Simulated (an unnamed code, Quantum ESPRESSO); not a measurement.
# From contact to tunnelling: a Si chain with one bond drawn out, part 2 of 5

How fast does transmission decay with width? The series: a Si chain with one bond drawn out.

Quantum ESPRESSO 7.5; plane-wave DFT, LDA, GBRV ultrasoft pseudopotentials; cross-check by the unnamed code with PAW datasets.

So far. Step 2 (Self-consistent run, 0.5 Å): The run needed 19 iterations to bring the estimated error under 1e-07 Ry; the largest force on any atom, held or free, is 0.62 eV/Å.

### Step 3. Transmission with pwcond.x, 0.5 Å

Level of this step: transmission by pwcond, lead and junction from one cell; plane-wave DFT, LDA, GBRV ultrasoft pseudopotentials (Quantum ESPRESSO).

prefixt takes both regions from one run: the lead from 0 to bdl, the scattering region from bdl to bds (units of alat). ikind = 1 puts the same lead on both sides. The program's T_tot counts both spins in a run without spin; the tables below give T per spin.

j0.cond.in reads:

```
&inputcond
  outdir = './out'
  prefixt = 'j0.scf'
  tran_file = 'j0.cond.dat'
  bdl = 0.5866666667
  bds = 3.0000000000
  ikind = 1
  ewind = 4.0
  epsproj = 1e-05
  nz1 = 7
  energy0 = 2.0
  denergy = -0.1
/
1
  0.00000000 0.00000000 1.00000000
41
```

Launch:

```console
> OMP_NUM_THREADS=1 mpirun -n 4 pwcond.x -in j0.cond.in > j0.cond.out
```

The program printed:

```text
[banner, memory and clock lines left out]
Program PWCOND v.7.5 starts

          URL

     ./out/j0.scf.save/

     IMPORTANT: XC functional enforced from input :
     Exchange-correlation= PZ
                           (   1   1   0   0   0   0   0)
     Any further DFT definition will be discarded
     Please, verify this is what you really want

     negative rho (up, down):  3.335E-05 0.000E+00
     Reading collected, re-writing distributed wavefunctions

===== INPUT FILE containing all the regions =====

     GEOMETRY:

     lattice parameter (alat)  =      14.1729  a.u.
     the volume                =    8540.8608 (a.u.)^3
     the cross section         =     200.8724 (a.u.)^2
     l of the unit cell        =       3.0000 (alat)
     number of atoms/cell      =           10
     number of atomic types    =            1

     crystal axes: (cart. coord. in units of alat)
               a(1) = (  1.0000  0.0000  0.0000 )
               a(2) = (  0.0000  1.0000  0.0000 )
               a(3) = (  0.0000  0.0000  3.0000 )

   Cartesian axes

     site n.     atom                  positions (alat units)
          1        Si     tau(  1)=(  0.5000  0.5000  3.0000  )
          2        Si     tau(  2)=(  0.5000  0.5000  0.2933  )
          3        Si     tau(  3)=(  0.5000  0.5000  0.5867  )
          4        Si     tau(  4)=(  0.5000  0.5000  0.8800  )
          5        Si     tau(  5)=(  0.5000  0.5000  1.1733  )
          6        Si     tau(  6)=(  0.5000  0.5000  1.5333  )
          7        Si     tau(  7)=(  0.5000  0.5000  1.8267  )
          8        Si     tau(  8)=(  0.5000  0.5000  2.1200  )
          9        Si     tau(  9)=(  0.5000  0.5000  2.4133  )
         10        Si     tau( 10)=(  0.5000  0.5000  2.7067  )

     nr1s                      =           54
     nr2s                      =           54
     nr3s                      =          160
     nr1sx                     =           54
     nr2sx                     =           54
     nr3sx                     =          160
     nr1                       =           60
     nr2                       =           60
     nr3                       =          180
     nr1x                      =           60
     nr2x                      =           60
     nr3x                      =          180

 _______________________________
  Radii of nonlocal spheres:

     type       ibeta     ang. mom.          radius (alat units)
       Si         1         0                    0.1216
       Si         2         0                    0.1216
       Si         3         1                    0.1216
       Si         4         1                    0.1216
       Si         5         2                    0.1216
       Si         6         2                    0.1216
----- General information -----

--- T calc. with identical leads (ikind=1) ---

     nrx                       =           54
     nry                       =           54
     nz1                       =            7

     energy0               =         2.0E+00
     denergy               =        -1.0E-01
     nenergy               =         41
     ecut2d                =         3.4E+01
     ewind                 =         4.0E+00
     epsproj               =         1.0E-05

     number of k_|| points=    1
                       cryst. coord.
        k(    1) = (   0.0000000   0.0000000), wk =   1.0000000
----- Information about left/right lead -----

     nocros                   =           18
     noins                    =           18
     norb                     =           54
     norbf                    =          162
     nrz                      =           31

      iorb      type   ibeta   ang. mom.   m       position (alat)
        1        1       1        0        1   taunew(   1)=(  0.5000  0.5000  0.0000)
        2        1       2        0        1   taunew(   2)=(  0.5000  0.5000  0.0000)
        3        1       3        1        1   taunew(   3)=(  0.5000  0.5000  0.0000)
        4        1       3        1        2   taunew(   4)=(  0.5000  0.5000  0.0000)
        5        1       3        1        3   taunew(   5)=(  0.5000  0.5000  0.0000)
        6        1       4        1        1   taunew(   6)=(  0.5000  0.5000  0.0000)
        7        1       4        1        2   taunew(   7)=(  0.5000  0.5000  0.0000)
        8        1       4        1        3   taunew(   8)=(  0.5000  0.5000  0.0000)
        9        1       5        2        1   taunew(   9)=(  0.5000  0.5000  0.0000)
       10        1       5        2        2   taunew(  10)=(  0.5000  0.5000  0.0000)
       11        1       5        2        3   taunew(  11)=(  0.5000  0.5000  0.0000)
       12        1       5        2        4   taunew(  12)=(  0.5000  0.5000  0.0000)
       13        1       5        2        5   taunew(  13)=(  0.5000  0.5000  0.0000)
       14        1       6        2        1   taunew(  14)=(  0.5000  0.5000  0.0000)
       15        1       6        2        2   taunew(  15)=(  0.5000  0.5000  0.0000)
       16        1       6        2        3   taunew(  16)=(  0.5000  0.5000  0.0000)
       17        1       6        2        4   taunew(  17)=(  0.5000  0.5000  0.0000)
       18        1       6        2        5   taunew(  18)=(  0.5000  0.5000  0.0000)
       19        1       1        0        1   taunew(  19)=(  0.5000  0.5000  0.2933)
       20        1       2        0        1   taunew(  20)=(  0.5000  0.5000  0.2933)
       21        1       3        1        1   taunew(  21)=(  0.5000  0.5000  0.2933)
       22        1       3        1        2   taunew(  22)=(  0.5000  0.5000  0.2933)
       23        1       3        1        3   taunew(  23)=(  0.5000  0.5000  0.2933)
       24        1       4        1        1   taunew(  24)=(  0.5000  0.5000  0.2933)
       25        1       4        1        2   taunew(  25)=(  0.5000  0.5000  0.2933)
       26        1       4        1        3   taunew(  26)=(  0.5000  0.5000  0.2933)
       27        1       5        2        1   taunew(  27)=(  0.5000  0.5000  0.2933)
       28        1       5        2        2   taunew(  28)=(  0.5000  0.5000  0.2933)
       29        1       5        2        3   taunew(  29)=(  0.5000  0.5000  0.2933)
       30        1       5        2        4   taunew(  30)=(  0.5000  0.5000  0.2933)
       31        1       5        2        5   taunew(  31)=(  0.5000  0.5000  0.2933)
       32        1       6        2        1   taunew(  32)=(  0.5000  0.5000  0.2933)
       33        1       6        2        2   taunew(  33)=(  0.5000  0.5000  0.2933)
       34        1       6        2        3   taunew(  34)=(  0.5000  0.5000  0.2933)
[...]
141        1       6        2        2   taunew( 141)=(  0.5000  0.5000  2.1200)
      142        1       6        2        3   taunew( 142)=(  0.5000  0.5000  2.1200)
      143        1       6        2        4   taunew( 143)=(  0.5000  0.5000  2.1200)
      144        1       6        2        5   taunew( 144)=(  0.5000  0.5000  2.1200)
      145        1       1        0        1   taunew( 145)=(  0.5000  0.5000  2.4133)
      146        1       2        0        1   taunew( 146)=(  0.5000  0.5000  2.4133)
      147        1       3        1        1   taunew( 147)=(  0.5000  0.5000  2.4133)
      148        1       3        1        2   taunew( 148)=(  0.5000  0.5000  2.4133)
      149        1       3        1        3   taunew( 149)=(  0.5000  0.5000  2.4133)
      150        1       4        1        1   taunew( 150)=(  0.5000  0.5000  2.4133)
      151        1       4        1        2   taunew( 151)=(  0.5000  0.5000  2.4133)
      152        1       4        1        3   taunew( 152)=(  0.5000  0.5000  2.4133)
      153        1       5        2        1   taunew( 153)=(  0.5000  0.5000  2.4133)
      154        1       5        2        2   taunew( 154)=(  0.5000  0.5000  2.4133)
      155        1       5        2        3   taunew( 155)=(  0.5000  0.5000  2.4133)
      156        1       5        2        4   taunew( 156)=(  0.5000  0.5000  2.4133)
      157        1       5        2        5   taunew( 157)=(  0.5000  0.5000  2.4133)
      158        1       6        2        1   taunew( 158)=(  0.5000  0.5000  2.4133)
      159        1       6        2        2   taunew( 159)=(  0.5000  0.5000  2.4133)
      160        1       6        2        3   taunew( 160)=(  0.5000  0.5000  2.4133)
      161        1       6        2        4   taunew( 161)=(  0.5000  0.5000  2.4133)
      162        1       6        2        5   taunew( 162)=(  0.5000  0.5000  2.4133)
 ngper, shell number =          545          70
 ngper, n2d =          545         114
---  E-Ef =    2.0000000  k =    0.0000000   0.0000000
---  ie =          1  ik =          1
 Nchannels of the left tip =            3
 Right moving states:
   k1(2pi/a)   k2(2pi/a)   E-Ef (eV)
   0.2694955   0.0000099   2.0000000
  -0.3151058   0.0000066   2.0000000
  -0.3151058   0.0000066   2.0000000
 Left moving states:
   k1(2pi/a)   k2(2pi/a)   E-Ef (eV)
  -0.2694955   0.0000099   2.0000000
   0.3151058   0.0000066   2.0000000
   0.3151058   0.0000066   2.0000000

 to transmit
 Band j to band i transmissions and reflections:
    j         i     |T_ij|^2    |R_ij|^2

    1 -->     1     0.76253     0.23747
    1 -->     2     0.00000     0.00000
    1 -->     3     0.00000     0.00000
   Total T_j, R_j =    0.76253  0.23747

    2 -->     1     0.00000     0.00000
    2 -->     2     0.73207     0.20915
    2 -->     3     0.00000     0.05878
   Total T_j, R_j =    0.73207  0.26793

    3 -->     1     0.00000     0.00000
    3 -->     2     0.00000     0.05878
    3 -->     3     0.73207     0.20915
   Total T_j, R_j =    0.73207  0.26793

E-Ef(ev), T(x2 spins) =    2.0000000   4.4533386
---  E-Ef =    1.9000000  k =    0.0000000   0.0000000
---  ie =          2  ik =          1
 Nchannels of the left tip =            3
 Right moving states:
   k1(2pi/a)   k2(2pi/a)   E-Ef (eV)
   0.2627368   0.0000099   1.9000000
  -0.3256874   0.0000065   1.9000000
  -0.3256874   0.0000065   1.9000000
 Left moving states:
   k1(2pi/a)   k2(2pi/a)   E-Ef (eV)
  -0.2627368   0.0000099   1.9000000
   0.3256874   0.0000065   1.9000000
   0.3256874   0.0000065   1.9000000

 to transmit
 Band j to band i transmissions and reflections:
    j         i     |T_ij|^2    |R_ij|^2

    1 -->     1     0.76034     0.23966
    1 -->     2     0.00000     0.00000
    1 -->     3     0.00000     0.00000
   Total T_j, R_j =    0.76034  0.23966

    2 -->     1     0.00000     0.00000
    2 -->     2     0.72818     0.19151
    2 -->     3     0.00000     0.08031
   Total T_j, R_j =    0.72818  0.27182

    3 -->     1     0.00000     0.00000
    3 -->     2     0.00000     0.08031
    3 -->     3     0.72818     0.19151
   Total T_j, R_j =    0.72818  0.27182

E-Ef(ev), T(x2 spins) =    1.9000000   4.4333870
---  E-Ef =    1.8000000  k =    0.0000000   0.0000000
---  ie =          3  ik =          1
 Nchannels of the left tip =            3
 Right moving states:
   k1(2pi/a)   k2(2pi/a)   E-Ef (eV)
   0.2559585   0.0000099   1.8000000
  -0.3364235   0.0000065   1.8000000
  -0.3364235   0.0000065   1.8000000
 Left moving states:
   k1(2pi/a)   k2(2pi/a)   E-Ef (eV)
  -0.2559585   0.0000099   1.8000000
   0.3364235   0.0000065   1.8000000
   0.3364235   0.0000065   1.8000000

 to transmit
 Band j to band i transmissions and reflections:
    j         i     |T_ij|^2    |R_ij|^2

    1 -->     1     0.75802     0.24198
    1 -->     2     0.00000     0.00000
    1 -->     3     0.00000     0.00000
   Total T_j, R_j =    0.75802  0.24198

    2 -->     1     0.00000     0.00000
    2 -->     2     0.72345     0.16543
    2 -->     3     0.00000     0.11112
   Total T_j, R_j =    0.72345  0.27655

    3 -->     1     0.00000     0.00000
    3 -->     2     0.00000     0.11112
    3 -->     3     0.72345     0.16543
   Total T_j, R_j =    0.72345  0.27655

E-Ef(ev), T(x2 spins) =    1.8000000   4.4098258
[... further energies and points left out ...]
---  E-Ef =   -1.8000000  k =    0.0000000   0.0000000
---  ie =         39  ik =          1
 Nchannels of the left tip =            0
 Right moving states:
   k1(2pi/a)   k2(2pi/a)   E-Ef (eV)
 Left moving states:
   k1(2pi/a)   k2(2pi/a)   E-Ef (eV)

 to transmit
          E-Ef(ev), T =   -1.8000000   0.0000000
---  E-Ef =   -1.9000000  k =    0.0000000   0.0000000
---  ie =         40  ik =          1
 Nchannels of the left tip =            0
 Right moving states:
   k1(2pi/a)   k2(2pi/a)   E-Ef (eV)
 Left moving states:
   k1(2pi/a)   k2(2pi/a)   E-Ef (eV)

 to transmit
          E-Ef(ev), T =   -1.9000000   0.0000000
---  E-Ef =   -2.0000000  k =    0.0000000   0.0000000
---  ie =         41  ik =          1
 Nchannels of the left tip =            0
 Right moving states:
   k1(2pi/a)   k2(2pi/a)   E-Ef (eV)
 Left moving states:
   k1(2pi/a)   k2(2pi/a)   E-Ef (eV)

 to transmit
          E-Ef(ev), T =   -2.0000000   0.0000000
   T_tot     2.00000      0.44533E+01
   T_tot     1.90000      0.44334E+01
   T_tot     1.80000      0.44098E+01
   T_tot     1.70000      0.43825E+01
   T_tot     1.60000      0.43521E+01
   T_tot     1.50000      0.43198E+01
   T_tot     1.40000      0.42879E+01
   T_tot     1.30000      0.42592E+01
   T_tot     1.20000      0.42368E+01
   T_tot     1.10000      0.42240E+01
   T_tot     1.00000      0.42238E+01
   T_tot     0.90000      0.42387E+01
   T_tot     0.80000      0.42699E+01
   T_tot     0.70000      0.43161E+01
   T_tot     0.60000      0.43662E+01
   T_tot     0.50000      0.34351E+01
   T_tot     0.40000      0.46185E+01
   T_tot     0.30000      0.46769E+01
   T_tot     0.20000      0.47264E+01
   T_tot     0.10000      0.47367E+01
   T_tot    -0.00000      0.46876E+01
   T_tot    -0.10000      0.45664E+01
   T_tot    -0.20000      0.43710E+01
   T_tot    -0.30000      0.41114E+01
   T_tot    -0.40000      0.38051E+01
   T_tot    -0.50000      0.34684E+01
   T_tot    -0.60000      0.31066E+01
   T_tot    -0.70000      0.27044E+01
   T_tot    -0.80000      0.22178E+01
   T_tot    -0.90000      0.15649E+01
   T_tot    -1.00000      0.93382E+00
   T_tot    -1.10000      0.60462E+00
   T_tot    -1.20000      0.31320E+00
   T_tot    -1.30000      0.11610E-01
   T_tot    -1.40000      0.00000E+00
   T_tot    -1.50000      0.00000E+00
   T_tot    -1.60000      0.00000E+00
   T_tot    -1.70000      0.00000E+00
   T_tot    -1.80000      0.00000E+00
   T_tot    -1.90000      0.00000E+00
   T_tot    -2.00000      0.00000E+00

Note: The following floating-point exceptions are signalling: IEEE_UNDERFLOW_FLAG
Note: The following floating-point exceptions are signalling: IEEE_UNDERFLOW_FLAG
Note: The following floating-point exceptions are signalling: IEEE_UNDERFLOW_FLAG
Note: The following floating-point exceptions are signalling: IEEE_UNDERFLOW_FLAG
```

This step gave:

| Quantity | Value |
| --- | --- |
| lead channels at the Fermi level, one spin | 3 |
| transmission at the Fermi level, one spin | 2.344 |
| conductance | 2.344 G₀ |

Per spin. Open channels against energy, zero at the Fermi level:

```tsv
energy (eV)	open channels
-1.500	0
-1.000	2
-0.500	3
0.000	3
0.500	3
1.000	3
1.500	3
2.000	3
```

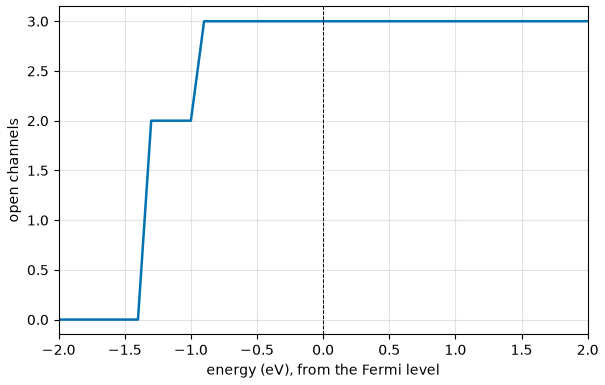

Open channels, plotted against energy.

Per spin. Table of transmission by energy, zero at the Fermi level:

```tsv
energy (eV)	transmission
-2.00	0
-1.80	0
-1.50	0
-1.30	0.00580
-1.10	0.302
-0.80	1.11
-0.60	1.55
-0.40	1.90
-0.10	2.28
0.00	2.34
0.10	2.37
0.40	2.31
0.60	2.18
0.80	2.13
1.10	2.11
1.30	2.13
1.50	2.16
1.80	2.20
2.00	2.23
```

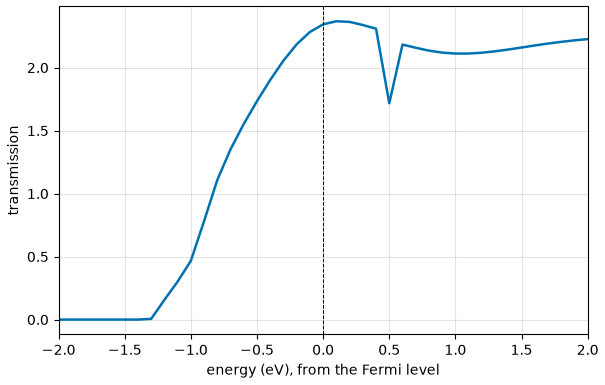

Transmission against energy.

[end of part 2 of 5]

[Logs are printed without paths, hosts, clocks, repeated set-up lines and the standing remarks that a program may print on its own settings, such as how far it seeks lower states.]

[Hosts, paths, dates, database ids (printed as entryN), source tags and the programs' standing remarks are cut or masked in the printed files.]

[Maps of the electrostatic potential energy from the unnamed code leave out the sawtooth potential of an applied field or a dipole correction, so their vacuum need not be flat; planar profiles and work functions include it.]
